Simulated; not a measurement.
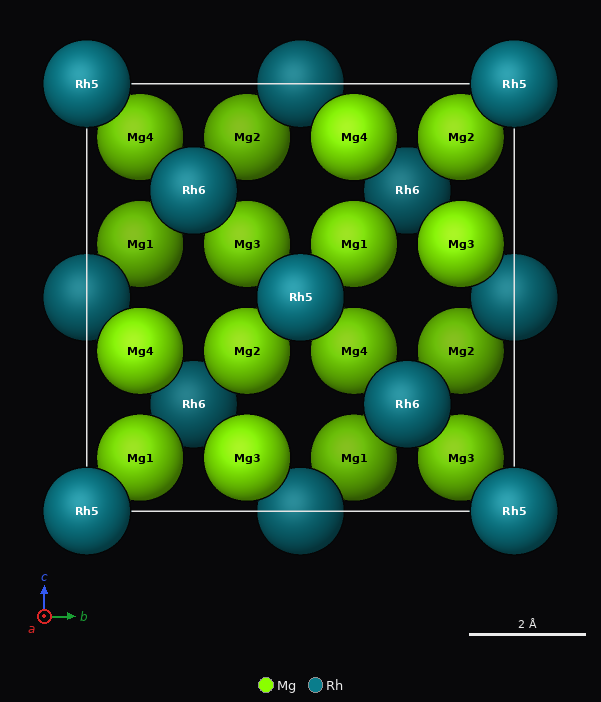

Figure 1. The input geometry (spheres-only view of the cell 4 times as large as that of the calculation, set on its symmetry axes, along the a axis; atoms are numbered from 1 in the order of the input).

# Mg2Rh: single-point calculation

- system: Mg2Rh (Fd-3m, 6 atoms in the cell)
- method: DFT PBE, scalar-relativistic, plane waves, PAW, no spin polarisation

The structure was made by swapping elements on the sites of another compound; it need not be a known phase. It belongs to a series of runs on one base structure; here: cubic Laves (C15) type (Fd-3m, No. 227). Figures and captions count atoms from 1; the log counts them from 0 in places.

**Input**
```yaml
crystal:
  lattice:
    - [0.0, 3.7114319037, 3.7114319037]
    - [3.7114319037, 0.0, 3.7114319037]
    - [3.7114319037, 3.7114319037, 0.0]
  atoms:
    - { symbol: Mg, position: [0.625, 0.625, 0.625] }
    - { symbol: Mg, position: [0.125, 0.625, 0.625] }
    - { symbol: Mg, position: [0.625, 0.625, 0.125] }
    - { symbol: Mg, position: [0.625, 0.125, 0.625] }
    - { symbol: Rh, position: [0.0, 0.0, 0.0] }
    - { symbol: Rh, position: [0.25, 0.25, 0.25] }
basis:
  ecutwfc: 420
kpoints:
  mp_grid: { grid: [4, 4, 4] }
hamiltonian:
  xc: pbe
scf:
  occupations: { method: gaussian, width: 0.1 }
  lower_state_search: "off"
output:
  forces: true
  stress: true
  eigenvalues: true
```

Launched with:
```bash
dft run input.yaml --threads 1 --pin off --max-ram 2560MiB --backend cpu --events-out ev --progress --plain --runs-dir out
```

**What the program printed**
```
Engine: dft, x86_64-unknown-linux-gnu
Pseudopotentials: kind: paw
Pseudopotential: Mg, paw, valence charge 10, recommended cutoff 420 eV (normal), Mg.paw
Pseudopotential: Rh, paw, valence charge 17, recommended cutoff 420 eV (normal), Rh.paw
Functional definition: PBE
  parameter kappa = 0.804
  parameter beta = 0.06672455060314922
  exchange = pbe_x(kappa = kappa, mu = beta*pi^2/3)
  correlation = pbe_c(beta = beta)
Crystal: 6 atoms, lattice volume = 102.248 Å³
Basis set: ecut = 420 eV, 1989 PW (Γ), exchange–correlation on 72×72×72 points (8 copies of the dense FFT grid, shifted against one another)
Bands: 45, of which v1, the nominal top of the filled ones, is band 37 counted from 1 (36 counted from 0)
Symmetry: 48 space group operations
Space group: Fd-3m (ITA 227), of the structure as read, at distance tolerance 4.7e-5 Å
k-points: 8 of 64
Non-local potential: Mg, projectors of the file, l = 0: 3, l = 1: 2, l = 2: 1
Non-local potential: Rh, projectors of the file, l = 0: 3, l = 1: 2, l = 2: 2, l = 3: 1
PAW form: soft (Blöchl's): semilocal exchange-correlation on the pseudo side does not see the compensation charge
PAW one-centre angular grid: Mg, 110 points (default); XC on 64 Gauss nodes
PAW one-centre angular grid: Rh, 590 points (default); XC on 64 Gauss nodes
Initial density: superposition of atomic densities (neutral atoms: chi_scale 0, normalization atom), corrected by the library's trained network
Initial wavefunctions: pseudopotential atomic-orbital guess
Functional: x = pbe(κ = 0.804, μ = 0.2195149727645171), c = pbe(β = 0.06672455060314922)
SCF iter   1: F=—  HF=-20499.666110 eV  |F-HF|=—  |Δ(HF+E_count)|=         —  Δρ=6.22e-3  dr2=1.18e-2  ethr=1.77e-3  ⟨swp⟩=6.9  Hψ=1354  notcnv=0  defer=3
preconditioner: auto → Resta (q_TF=auto, 2.585 Å⁻¹)  ε∞=12.2  [insulator: Δε(μ)=0.302 eV  Ē_g=5.606 eV  σ=0.100 eV  W_gap=0.51  n_scr=26 (ndim 8)  ℏωp=18.7 eV  f_vac=0.000  D(μ)=5.00/eV (n_scr^D=58)  ε∞_Penn≈12.2]
SCF iter   2: F=—  HF=-20499.665332 eV  |F-HF|=—  |Δ(HF+E_count)|=   7.78e-4  Δρ=3.09e-3  dr2=2.88e-3  ethr=1.59e-5  ⟨swp⟩=1.9  Hψ=458  notcnv=0  defer=3
preconditioner: auto → Kerker (q_TF=auto, 2.585 Å⁻¹)  [metal: Δε(μ)=0.039 eV  Ē_g=5.627 eV  σ=0.100 eV  W_gap=0.21  n_scr=26 (ndim 8)  ℏωp=18.7 eV  f_vac=0.000  D(μ)=5.01/eV (n_scr^D=58)]
SCF iter   3: F=—  HF=-20499.664829 eV  |F-HF|=—  |Δ(HF+E_count)|=   5.03e-4  Δρ=2.00e-4  dr2=2.84e-5  ethr=3.89e-6  ⟨swp⟩=1.5  Hψ=350  notcnv=0  defer=3
SCF iter   4: F=—  HF=-20499.664844 eV  |F-HF|=—  |Δ(HF+E_count)|=   1.50e-5  Δρ=7.08e-5  dr2=4.96e-6  ethr=3.83e-8  ⟨swp⟩=2.0  Hψ=636  notcnv=0  defer=3
SCF iter   5: F=—  HF=-20499.664845 eV  |F-HF|=—  |Δ(HF+E_count)|=   6.04e-7  Δρ=1.62e-5  dr2=3.83e-7  ethr=6.71e-9  ⟨swp⟩=1.4  Hψ=346  notcnv=0  defer=3
SCF iter   6: F=-20499.664845 eV  HF=-20499.664845 eV  |F-HF|=2.97e-8  |Δ(HF+E_count)|=   3.12e-8  Δρ=4.47e-6  dr2=3.29e-8  ethr=1.35e-10  ⟨swp⟩=8.0  Hψ=1398  notcnv=0
SCF 1 converged in 6 iterations: F = -20499.664845 eV  dr2 = 3.29e-8
  greatest PAW one-centre occupation: 1.000 electrons in one spin orbital (limit 2), on the Mg atom at site 2 (counted from 0), in its partial waves of l = 0
```

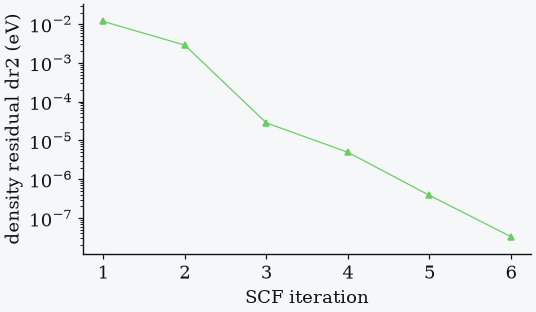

Figure 2. Convergence of the self-consistent field: density residual dr2 against the SCF iteration. The residual falls at every step.

```
SCF converged after 6 iterations
Free energy (F): -20499.664845 eV
Harris-Foulkes:  -20499.664845 eV  (|F-HF|=2.97e-8)
Internal energy: -20499.639746 eV  (E = F + TS)
E sigma→0 (E₀):  -20499.652295 eV
Entropy (-TS):   -0.025099 eV (-4.183 meV/atom)
Fermi energy:    10.689551 eV
--- Per-component energies (eV) ---
  E_band       = -1727.440972
  E_kinetic    = 1449.671911
  E_local      = -10018.497551  (includes V_loc(G=0)·N_el)
  E_nonlocal   = 1096.967624
  E_hartree    = 3549.675278
  E_xc         = -558.491111
  E_vxc        = -704.835729  (∫ρ·V_xc dr)
  E_paw        = -8342.111146  (= ΣΔE_a)
  E_vpaw       = -650.109118  (= ΣTr[D̂ρ^β])
  E_aug_tail   = 0.001733  (compensation charges beyond the density's cutoff)
  E_ewald      = -7676.856484
  E_smearing   = -0.025099  (= −TS)
  E_closure    = -0.000000  (closes the sum)
  Σ components = -20499.664845   (vs F -20499.664845, Δ=0.00e0)
--- Forces (eV/Å), atoms counted from 1 ---
  atom   1  Mg     0.00000000    -0.00000000     0.00000000
  atom   2  Mg     0.00000000    -0.00000000    -0.00000000
  atom   3  Mg     0.00000000    -0.00000000    -0.00000000
  atom   4  Mg     0.00000000     0.00000000     0.00000000
  atom   5  Rh    -0.00000000    -0.00000000     0.00000000
  atom   6  Rh    -0.00000000    -0.00000000    -0.00000000
  max |Σ_I F_I| component: 6.94e-18 eV/Å
--- Stress (GPa, compression-positive) ---
        1.397642       0.000000       0.000000
        0.000000       1.397642       0.000000
        0.000000      -0.000000       1.397642
  P = ⅓ Tr σ = 1.3976 GPa (13.976 kbar)
--- Band table (eV; the first three rows and the last of 8) ---
  k-point 0: bands = ["-66.8056", "-66.7993", "-64.5679", "-64.5398", "-64.5398", "-64.5398", "-34.7137", "-34.7137", "-34.7137", "-34.6839", "-34.6839", "-34.6839", "-31.5032", "-31.3601", "-31.3601", "-31.3601", "-31.3027", "-31.3027", "-31.2480", "-31.2480", "-31.2480", "-31.2310", "-31.2310", "-31.2310", "3.4260", "8.3544", "8.3544", "8.5868", "8.5868", "8.5868", "8.7965", "8.7965", "8.7965", "9.8093", "10.1528", "10.1528", "11.9852", "13.3955", "13.3955", "13.3955", "13.7732", "13.7732", "13.7732", "14.5131", "14.5131"]
  k-point 1: bands = ["-66.8049", "-66.8000", "-64.5649", "-64.5427", "-64.5398", "-64.5398", "-34.7151", "-34.7151", "-34.7126", "-34.6849", "-34.6825", "-34.6825", "-31.4839", "-31.3599", "-31.3528", "-31.3528", "-31.2975", "-31.2975", "-31.2684", "-31.2534", "-31.2534", "-31.2380", "-31.2380", "-31.2310", "3.9526", "7.4904", "8.1531", "8.1531", "8.4644", "8.7542", "8.7542", "8.9989", "8.9989", "10.1054", "10.1054", "10.2155", "10.7877", "12.4061", "12.4061", "12.9745", "13.9034", "13.9034", "14.4580", "15.0862", "15.0862"]
  k-point 2: bands = ["-66.8040", "-66.8009", "-64.5608", "-64.5468", "-64.5398", "-64.5398", "-34.7164", "-34.7164", "-34.7112", "-34.6863", "-34.6813", "-34.6813", "-31.4601", "-31.3593", "-31.3454", "-31.3454", "-31.2936", "-31.2811", "-31.2811", "-31.2740", "-31.2740", "-31.2414", "-31.2414", "-31.2310", "5.1922", "5.7245", "8.0481", "8.0481", "8.7061", "8.7259", "8.7259", "9.2668", "9.5119", "9.5119", "9.8804", "9.8804", "10.6851", "11.7838", "11.7838", "13.3826", "13.6168", "13.6168", "15.1393", "17.2252", "17.2252"]
  k-point 7: bands = ["-66.8024", "-66.8024", "-64.5538", "-64.5538", "-64.5398", "-64.5398", "-34.7188", "-34.7188", "-34.6989", "-34.6989", "-34.6787", "-34.6787", "-31.4130", "-31.4130", "-31.3274", "-31.3274", "-31.2940", "-31.2940", "-31.2787", "-31.2787", "-31.2542", "-31.2542", "-31.2468", "-31.2468", "6.0585", "6.0585", "7.3363", "7.3363", "8.6767", "8.6767", "9.0008", "9.0008", "9.6462", "9.6462", "9.9108", "9.9108", "9.9742", "9.9742", "12.3869", "12.3869", "14.6479", "14.6479", "17.5513", "17.5513", "17.7167"]
```

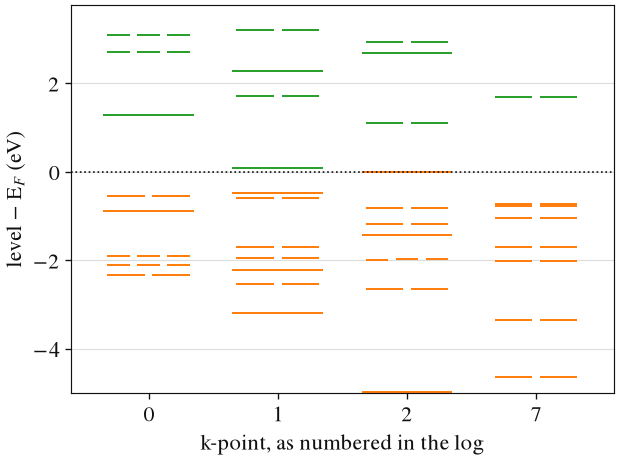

Figure 3. Kohn–Sham levels near the Fermi level (dotted) at the few k-points that the log prints; levels within 0.02 eV of each other stand side by side. The system is metallic on the full mesh.

**Key numbers**

| quantity | value |
| --- | --- |
| outcome | converged |
| space group (tolerance 0.01 Å) | Fd-3m (227) |
| electrons treated | 74 |
| free energy | −20499.6648 eV |
| Fermi energy | 10.690 eV |
| gap on the k-point mesh | none (metallic) |
| pressure | 1.40 GPa |
| largest force (length of the vector) | under 0.001 eV/Å |
| hardware | 1 thread of AMD EPYC (Zen 4), 24 GiB of memory available, shared host |
| wall time | 1.2 s |
| peak memory | 0.38 GiB |
